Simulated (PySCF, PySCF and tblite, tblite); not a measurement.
# C₅H₇BClF: a path driven as rotation about a bond, and NMR exchange, part 2 of 2

PySCF and tblite. Atoms count from 0.

## Step 9: Kinetics and line shapes

The job: settings as JSON, then the geometry in Å.

```
{"job": {"smiles": "C/C=C\\C=C(/F)BCl", "charge": 0, "mult": 1, "motion": "rotation", "what": "diene or enone", "atoms": [2, 3], "drives": [{"terms": [["t", [1, 2, 3, 4], 0.25], ["t", [1, 2, 3, 13], 0.25], ["t", [12, 2, 3, 4], 0.25], ["t", [12, 2, 3, 13], 0.25]], "by": 180, "n": 12}], "study": "path", "level": {"kind": "nmr", "xc": "PBE0", "basis": "pcSseg-1"}, "fields": [200, 600, 800], "first": 3, "seed": 467, "kind": "path"}, "charge": 0, "multiplicity": 1}
C     -2.237046     1.044817    -0.091435
C     -1.807450     0.092653    -1.149119
C     -0.590938    -0.443593    -1.322109
C      0.557842    -0.200057    -0.502599
C      1.778536    -0.753431    -0.698352
F      1.910070    -1.603006    -1.762439
B      3.042426    -0.534297     0.149635
Cl     2.966879     0.506758     1.488865
H     -3.066795     0.615688     0.471078
H     -2.603255     1.962269    -0.553411
H     -1.438728     1.295594     0.599341
H     -2.588348    -0.182173    -1.847242
H     -0.435996    -1.125860    -2.147561
H      0.468478     0.468909     0.339605
H      4.053998    -1.067290    -0.103683
```

The log of the run:

```text
stationary points (kcal/mol above the start)
  n  kind          group   xTB      DFT    lowest mode
  0  minimum      Cs       0.00     0.00      58.3
  1  saddle       C1       6.21     8.32     -77.2
  2  minimum      C1       3.41     3.84      53.8

GFN2-xTB energies: T/K, barrier G, reaction G (kcal/mol), k forward, k back (1/s)
 150.00     5.85     3.64   1.86e+04   1.84e+09
 200.00     5.95     3.69   2.64e+06   1.42e+10
 250.00     6.06     3.74    5.3e+07   4.92e+10
 298.15     6.17     3.78   3.75e+08   1.11e+11
 350.00     6.29     3.82   1.71e+09   2.07e+11
 400.00     6.42     3.85   5.16e+09   3.26e+11
 500.00     6.69     3.89   2.47e+10    6.2e+11

PBE0/pcSseg-1 + D3(BJ) energies: T/K, barrier G, reaction G (kcal/mol), k forward, k back (1/s)
 150.00     7.96     4.07       15.7   6.69e+06
 200.00     8.06     4.13   1.31e+04   2.11e+08
 250.00     8.16     4.17   7.59e+05   1.69e+09
 298.15     8.28     4.21   1.07e+07   6.55e+09
 350.00     8.40     4.25   8.26e+07   1.86e+10
 400.00     8.53     4.28   3.64e+08   3.97e+10
 500.00     8.80     4.33   2.96e+09   1.15e+11
```

Barriers by level (kcal/mol; entropies in cal/(mol K)). Zero-point and thermal terms come from xTB in every row. ΔG‡ leaves symmetry out; the rate counts equivalent paths (a factor of 2); effective ΔG‡, where given, is the barrier that would give that rate by Eyring's equation alone:

```csv
level,ΔE‡,with zero-point,ΔH‡,ΔS‡,ΔG‡ (298 K),ΔE of reaction,k at 298 K (1/s),effective ΔG‡
GFN2-xTB,6.21,5.66,5.23,-3.1,6.17,3.41,3.8e+08,5.76
PBE0/pcSseg-1 + D3(BJ),8.32,7.76,7.34,-3.1,8.28,3.84,1.1e+07,7.87
```

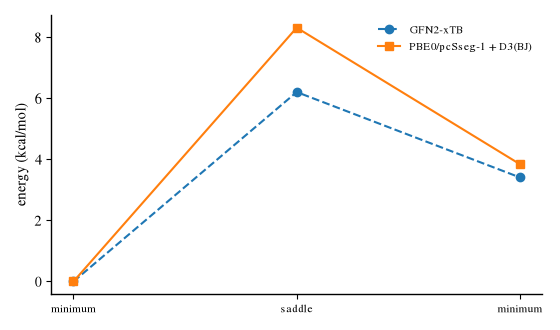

The xTB stationary points, at both levels.

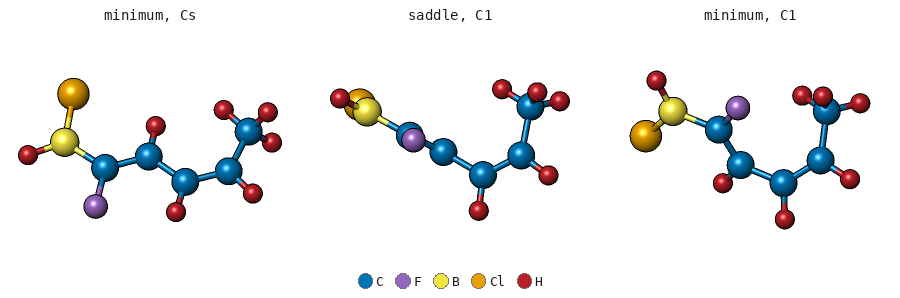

The stationary points in order.

Sites that the driver pairs across this motion, and where their lines would merge (no couplings; faster rotations or exchange between molecules can average them sooner):

```csv
nucleus,sites: shielding (ppm),proton frequency (MHz),spread (Hz),coalescence (K),lines at 298 K
19F,F5: 297.4; F5 (end): 284.9,800,9437,not given,–
13C,C3: 53.1; C3 (end): 49.2,800,784,not given,–
13C,C0: 168.8; C0 (end): 165.3,800,689,not given,–
1H,H12: 24.67; H12 (end): 25.45,800,624,not given,–
1H,H13: 24.22; H13 (end): 24.64,800,332,not given,–
13C,C4: 7.2; C4 (end): 8.5,800,247,not given,–
1H,"H8, H9, H10: 29.60; H8, H9, H10 (end): 29.78",800,144,not given,–
11B,B6: 44.9; B6 (end): 44.4,800,131,not given,–
```

A dash: the driver gave no coalescence for this row (it judged the minor form too scarce).

Rows that set an atom against itself at the end compare its shielding in the two forms.

## Step 10: Shieldings, start: BP86/pcSseg-1

The job: settings as JSON, then the geometry in Å.

```
{"job": {"kind": "nmr", "xc": "BP86", "basis": "pcSseg-1", "pop": false}, "charge": 0, "multiplicity": 1}
C     -2.237046     1.044817    -0.091435
C     -1.807450     0.092653    -1.149119
C     -0.590938    -0.443593    -1.322109
C      0.557842    -0.200057    -0.502599
C      1.778536    -0.753431    -0.698352
F      1.910070    -1.603006    -1.762439
B      3.042426    -0.534297     0.149635
Cl     2.966879     0.506758     1.488865
H     -3.066795     0.615688     0.471078
H     -2.603255     1.962269    -0.553411
H     -1.438728     1.295594     0.599341
H     -2.588348    -0.182173    -1.847242
H     -0.435996    -1.125860    -2.147561
H      0.468478     0.468909     0.339605
H      4.053998    -1.067290    -0.103683
```

The log of the run:

```text
coarse grid: 13568 points
cycle   1  E = -779.4845166860  dE =  7.785e-01  |g| = 5.846e-01  |ddm| = 3.607e+00
cycle   2  E = -779.3714971116  dE =  1.130e-01  |g| = 9.262e-01  |ddm| = 1.329e+00
cycle   3  E = -779.5368712005  dE = -1.654e-01  |g| = 2.764e-01  |ddm| = 9.623e-01
cycle   4  E = -779.5596393056  dE = -2.277e-02  |g| = 1.131e-01  |ddm| = 3.970e-01
cycle   5  E = -779.5628521226  dE = -3.213e-03  |g| = 3.349e-02  |ddm| = 1.321e-01
cycle   6  E = -779.5630605040  dE = -2.084e-04  |g| = 9.445e-03  |ddm| = 3.700e-02
cycle   7  E = -779.5630828663  dE = -2.236e-05  |g| = 2.750e-03  |ddm| = 1.173e-02
cycle   8  E = -779.5630845515  dE = -1.685e-06  |g| = 9.174e-04  |ddm| = 3.488e-03
final grid: 128208 points
cycle   9  E = -779.6296558574  dE = -6.046e-05  |g| = 6.749e-03  |ddm| = 5.611e-02
cycle  10  E = -779.6296432889  dE =  1.257e-05  |g| = 9.252e-03  |ddm| = 1.452e-02
cycle  11  E = -779.6296625183  dE = -1.923e-05  |g| = 3.491e-03  |ddm| = 1.057e-02
cycle  12  E = -779.6296653205  dE = -2.802e-06  |g| = 8.323e-04  |ddm| = 3.512e-03
cycle  13  E = -779.6296654653  dE = -1.448e-07  |g| = 5.006e-04  |ddm| = 1.273e-03
cycle  14  E = -779.6296655300  dE = -6.474e-08  |g| = 9.547e-05  |ddm| = 5.912e-04
cycle  15  E = -779.6296655322  dE = -2.150e-09  |g| = 2.373e-05  |ddm| = 9.048e-05
cycle  16  E = -779.6296655323  dE = -1.087e-10  |g| = 1.020e-05  |ddm| = 2.571e-05
converged SCF energy = -779.6296655323

GIAO shielding tensors (ppm)
atom      isotropic    diamagn.    paramagn.     s11        s22        s33       span
  0 C      163.061     250.111     -87.049    141.532    171.272    176.380     34.848
  1 C       34.518     255.572    -221.054    -67.978     18.456    153.075    221.053
  2 C       54.788     252.588    -197.801    -47.410     47.266    164.507    211.917
  3 C       52.616     260.802    -208.186    -53.184     49.626    161.407    214.591
  4 C        0.649     248.877    -248.228    -73.995     16.047     59.895    133.890
  5 F      269.734     475.546    -205.812    147.844    248.265    413.092    265.248
  6 B       42.128     192.831    -150.702      2.621     16.868    106.896    104.274
  7 Cl     688.463    1149.325    -460.862    387.896    597.239   1080.255    692.359
  8 H       29.723      28.635       1.088     26.218     27.321     35.630      9.412
  9 H       29.721      27.878       1.843     26.231     27.292     35.641      9.411
 10 H       29.227      32.908      -3.682     24.492     29.995     33.193      8.701
 11 H       25.280      29.757      -4.476     23.017     24.397     28.428      5.412
 12 H       24.700      31.427      -6.727     21.691     23.244     29.165      7.474
 13 H       24.312      35.851     -11.539     20.624     20.940     31.372     10.748
 14 H       25.198      27.430      -2.232     23.800     24.013     27.781      3.981
```

Run time: 85 s. Hardware: 1 thread of Intel Xeon at 2.50GHz, shared host; peak memory 0.65 GiB.

Key values: HOMO -5.98 eV, LUMO -3.30 eV; dipole 2.89 D.

## Step 11: Single-point energy, saddle of leg 1: BP86/pcSseg-1

The job: settings as JSON, then the geometry in Å.

```
{"job": {"kind": "sp", "xc": "BP86", "basis": "pcSseg-1", "pop": false}, "charge": 0, "multiplicity": 1}
C     -1.792289     1.265853     0.005805
C     -1.810120    -0.093231    -0.608502
C     -0.852974    -0.997793    -0.473744
C      0.378106    -0.813632     0.303630
C      1.539287    -0.355498    -0.189510
F      1.557182    -0.013145    -1.513123
B      2.869195    -0.161182     0.574238
Cl     2.939975    -0.557230     2.217880
H     -2.685801     1.415941     0.611162
H     -1.792680     2.025099    -0.775847
H     -0.911697     1.405328     0.628071
H     -2.680581    -0.324315    -1.207260
H     -0.935839    -1.961689    -0.961869
H      0.355202    -1.092767     1.349339
H      3.823036     0.258260     0.039728
```

The log of the run:

```text
coarse grid: 13568 points
cycle   1  E = -779.4641972932  dE =  7.882e-01  |g| = 6.021e-01  |ddm| = 3.559e+00
cycle   2  E = -779.3559373521  dE =  1.083e-01  |g| = 9.490e-01  |ddm| = 1.353e+00
cycle   3  E = -779.5393237572  dE = -1.834e-01  |g| = 1.809e-01  |ddm| = 8.963e-01
cycle   4  E = -779.5461778677  dE = -6.854e-03  |g| = 8.124e-02  |ddm| = 2.182e-01
cycle   5  E = -779.5476517897  dE = -1.474e-03  |g| = 3.748e-02  |ddm| = 9.568e-02
cycle   6  E = -779.5479616620  dE = -3.099e-04  |g| = 9.788e-03  |ddm| = 4.020e-02
cycle   7  E = -779.5479829354  dE = -2.127e-05  |g| = 3.839e-03  |ddm| = 1.169e-02
cycle   8  E = -779.5479863102  dE = -3.375e-06  |g| = 1.435e-03  |ddm| = 4.179e-03
final grid: 128208 points
cycle   9  E = -779.6143948326  dE = -5.165e-05  |g| = 7.585e-03  |ddm| = 3.713e-02
cycle  10  E = -779.6143676020  dE =  2.723e-05  |g| = 1.267e-02  |ddm| = 1.564e-02
cycle  11  E = -779.6144045179  dE = -3.692e-05  |g| = 3.349e-03  |ddm| = 1.130e-02
cycle  12  E = -779.6144070553  dE = -2.537e-06  |g| = 1.117e-03  |ddm| = 3.455e-03
cycle  13  E = -779.6144073282  dE = -2.729e-07  |g| = 4.719e-04  |ddm| = 1.358e-03
cycle  14  E = -779.6144073799  dE = -5.176e-08  |g| = 9.477e-05  |ddm| = 4.679e-04
cycle  15  E = -779.6144073819  dE = -1.939e-09  |g| = 3.106e-05  |ddm| = 9.328e-05
cycle  16  E = -779.6144073821  dE = -2.390e-10  |g| = 8.446e-06  |ddm| = 3.378e-05
converged SCF energy = -779.6144073821
```

Wall time 58 s (1 thread of Intel Xeon at 2.50GHz, shared host); peak memory 0.48 GiB.

Key values: HOMO -6.47 eV, LUMO -3.19 eV; dipole 1.64 D.

## Step 12: Shieldings, end: BP86/pcSseg-1

The job: settings as JSON, then the geometry in Å.

```
{"job": {"kind": "nmr", "xc": "BP86", "basis": "pcSseg-1", "pop": false}, "charge": 0, "multiplicity": 1}
C     -1.596642     1.304339    -0.728047
C     -1.796854    -0.143769    -0.997986
C     -0.940076    -1.131158    -0.723036
C      0.390507    -1.009192    -0.174632
C      1.350323    -0.115313    -0.497451
F      1.081270     0.783136    -1.492362
B      2.761376    -0.020805     0.115034
Cl     3.208963    -1.099922     1.344773
H     -2.532785     1.760771    -0.411788
H     -1.269350     1.807830    -1.638244
H     -0.839895     1.468791     0.035075
H     -2.757180    -0.406701    -1.422537
H     -1.261631    -2.154807    -0.875474
H      0.676565    -1.764511     0.546199
H      3.529305     0.786582    -0.246415
```

The log of the run:

```text
coarse grid: 13568 points
cycle   1  E = -779.4753211848  dE =  7.881e-01  |g| = 5.913e-01  |ddm| = 3.587e+00
cycle   2  E = -779.3462537444  dE =  1.291e-01  |g| = 9.622e-01  |ddm| = 1.337e+00
cycle   3  E = -779.5383373540  dE = -1.921e-01  |g| = 2.370e-01  |ddm| = 9.953e-01
cycle   4  E = -779.5541640662  dE = -1.583e-02  |g| = 9.182e-02  |ddm| = 3.307e-01
cycle   5  E = -779.5562024226  dE = -2.038e-03  |g| = 3.317e-02  |ddm| = 1.069e-01
cycle   6  E = -779.5563917570  dE = -1.893e-04  |g| = 1.221e-02  |ddm| = 3.756e-02
cycle   7  E = -779.5564230242  dE = -3.127e-05  |g| = 5.231e-03  |ddm| = 1.530e-02
cycle   8  E = -779.5564295621  dE = -6.538e-06  |g| = 1.913e-03  |ddm| = 5.795e-03
final grid: 128208 points
cycle   9  E = -779.6217471714  dE = -4.664e-05  |g| = 8.448e-03  |ddm| = 4.131e-02
cycle  10  E = -779.6216945382  dE =  5.263e-05  |g| = 1.609e-02  |ddm| = 2.009e-02
cycle  11  E = -779.6217594010  dE = -6.486e-05  |g| = 4.100e-03  |ddm| = 1.556e-02
cycle  12  E = -779.6217637561  dE = -4.355e-06  |g| = 1.083e-03  |ddm| = 4.310e-03
cycle  13  E = -779.6217638908  dE = -1.347e-07  |g| = 3.982e-04  |ddm| = 1.250e-03
cycle  14  E = -779.6217639429  dE = -5.210e-08  |g| = 1.225e-04  |ddm| = 4.455e-04
cycle  15  E = -779.6217639466  dE = -3.692e-09  |g| = 3.587e-05  |ddm| = 1.308e-04
cycle  16  E = -779.6217639469  dE = -3.427e-10  |g| = 9.230e-06  |ddm| = 4.426e-05
converged SCF energy = -779.6217639469

GIAO shielding tensors (ppm)
atom      isotropic    diamagn.    paramagn.     s11        s22        s33       span
  0 C      159.384     250.578     -91.194    141.128    162.717    174.308     33.181
  1 C       35.209     255.513    -220.304    -69.890     19.811    155.706    225.596
  2 C       53.560     254.032    -200.472    -49.631     65.516    144.795    194.426
  3 C       48.209     261.058    -212.849    -56.855     51.580    149.903    206.757
  4 C        2.337     247.999    -245.662    -76.863     24.116     59.758    136.621
  5 F      257.072     477.569    -220.497    142.507    221.059    407.652    265.144
  6 B       41.627     193.331    -151.704      3.206     14.891    106.784    103.578
  7 Cl     679.312    1148.425    -469.113    374.471    590.420   1073.046    698.575
  8 H       29.784      28.657       1.127     25.844     27.770     35.739      9.894
  9 H       29.525      29.657      -0.132     25.648     28.223     34.704      9.056
 10 H       29.918      33.399      -3.482     26.267     30.899     32.587      6.320
 11 H       25.285      29.504      -4.219     23.199     24.996     27.661      4.462
 12 H       25.388      29.977      -4.589     22.883     25.569     27.714      4.831
 13 H       24.690      33.083      -8.394     21.534     22.774     29.762      8.229
 14 H       25.207      28.321      -3.114     23.707     24.120     27.795      4.088
```

It took 86 s on 1 thread of Intel Xeon at 2.50GHz, shared host; peak memory 0.72 GiB.

This run: HOMO -6.10 eV, LUMO -3.25 eV; dipole 1.86 D.

## Step 13: Second level: BP86/pcSseg-1 + D3(BJ)

The job: settings as JSON, then the geometry in Å.

```
{"job": {"smiles": "C/C=C\\C=C(/F)BCl", "charge": 0, "mult": 1, "motion": "rotation", "what": "diene or enone", "atoms": [2, 3], "drives": [{"terms": [["t", [1, 2, 3, 4], 0.25], ["t", [1, 2, 3, 13], 0.25], ["t", [12, 2, 3, 4], 0.25], ["t", [12, 2, 3, 13], 0.25]], "by": 180, "n": 12}], "study": "path", "level": {"kind": "nmr", "xc": "BP86", "basis": "pcSseg-1", "wide": true}, "fields": [200, 600, 800], "first": 3, "seed": 467, "kind": "pathvar"}, "charge": 0, "multiplicity": 1}
C     -2.237046     1.044817    -0.091435
C     -1.807450     0.092653    -1.149119
C     -0.590938    -0.443593    -1.322109
C      0.557842    -0.200057    -0.502599
C      1.778536    -0.753431    -0.698352
F      1.910070    -1.603006    -1.762439
B      3.042426    -0.534297     0.149635
Cl     2.966879     0.506758     1.488865
H     -3.066795     0.615688     0.471078
H     -2.603255     1.962269    -0.553411
H     -1.438728     1.295594     0.599341
H     -2.588348    -0.182173    -1.847242
H     -0.435996    -1.125860    -2.147561
H      0.468478     0.468909     0.339605
H      4.053998    -1.067290    -0.103683
```

The log of the run:

```text
stationary points (kcal/mol above the start)
  n  kind          group   xTB      DFT    lowest mode
  0  minimum      Cs       0.00     0.00      58.3
  1  saddle       C1       6.21     9.20     -77.2
  2  minimum      C1       3.41     4.24      53.8

GFN2-xTB energies: T/K, barrier G, reaction G (kcal/mol), k forward, k back (1/s)
 150.00     5.85     3.64   1.86e+04   1.84e+09
 200.00     5.95     3.69   2.64e+06   1.42e+10
 250.00     6.06     3.74    5.3e+07   4.92e+10
 298.15     6.17     3.78   3.75e+08   1.11e+11
 350.00     6.29     3.82   1.71e+09   2.07e+11
 400.00     6.42     3.85   5.16e+09   3.26e+11
 500.00     6.69     3.89   2.47e+10    6.2e+11

PBE0/pcSseg-1 + D3(BJ) energies: T/K, barrier G, reaction G (kcal/mol), k forward, k back (1/s)
 150.00     7.96     4.07       15.7   6.69e+06
 200.00     8.06     4.13   1.31e+04   2.11e+08
 250.00     8.16     4.17   7.59e+05   1.69e+09
 298.15     8.28     4.21   1.07e+07   6.55e+09
 350.00     8.40     4.25   8.26e+07   1.86e+10
 400.00     8.53     4.28   3.64e+08   3.97e+10
 500.00     8.80     4.33   2.96e+09   1.15e+11

BP86/pcSseg-1 + D3(BJ) energies: T/K, barrier G, reaction G (kcal/mol), k forward, k back (1/s)
 150.00     8.85     4.46      0.811   1.28e+06
 200.00     8.94     4.52   1.41e+03   6.09e+07
 250.00     9.05     4.56   1.28e+05   6.27e+08
 298.15     9.16     4.61    2.4e+06   2.85e+09
 350.00     9.29     4.64   2.32e+07   9.18e+09
 400.00     9.42     4.67    1.2e+08   2.13e+10
 500.00     9.69     4.72   1.21e+09      7e+10
```

Barriers by level (kcal/mol; entropies in cal/(mol K)). Zero-point and thermal terms come from xTB in every row. ΔG‡ leaves symmetry out; the rate counts equivalent paths (a factor of 2); effective ΔG‡, where given, is the barrier that would give that rate by Eyring's equation alone:

```csv
level,ΔE‡,with zero-point,ΔH‡,ΔS‡,ΔG‡ (298 K),ΔE of reaction,k at 298 K (1/s),effective ΔG‡
GFN2-xTB,6.21,5.66,5.23,-3.1,6.17,3.41,3.8e+08,5.76
PBE0/pcSseg-1 + D3(BJ),8.32,7.76,7.34,-3.1,8.28,3.84,1.1e+07,7.87
BP86/pcSseg-1 + D3(BJ),9.20,8.65,8.22,-3.1,9.16,4.24,2.4e+06,8.75
```

## Step 14: Results

This closing draws on all 2 parts.

| quantity | value |
| --- | --- |
| barrier (PBE0/pcSseg-1 + D3(BJ)) | ΔE‡ 8.3, ΔG‡(298 K) 8.3 kcal/mol |
| barrier (GFN2-xTB) | ΔE‡ 6.2 kcal/mol |
| rate at 298 K | 1.1e+07 s⁻¹ |
| end of the path | 3.8 kcal/mol from the start |

DFT puts the top 8.3 kcal/mol above the start (xTB: 6.2); the rate from the DFT barrier is 1.1e+07 s⁻¹ at 298 K. An error of 1.4 kcal/mol changes that rate tenfold. BP86/pcSseg-1 + D3(BJ) moves the barrier from 8.3 to 9.2 kcal/mol.
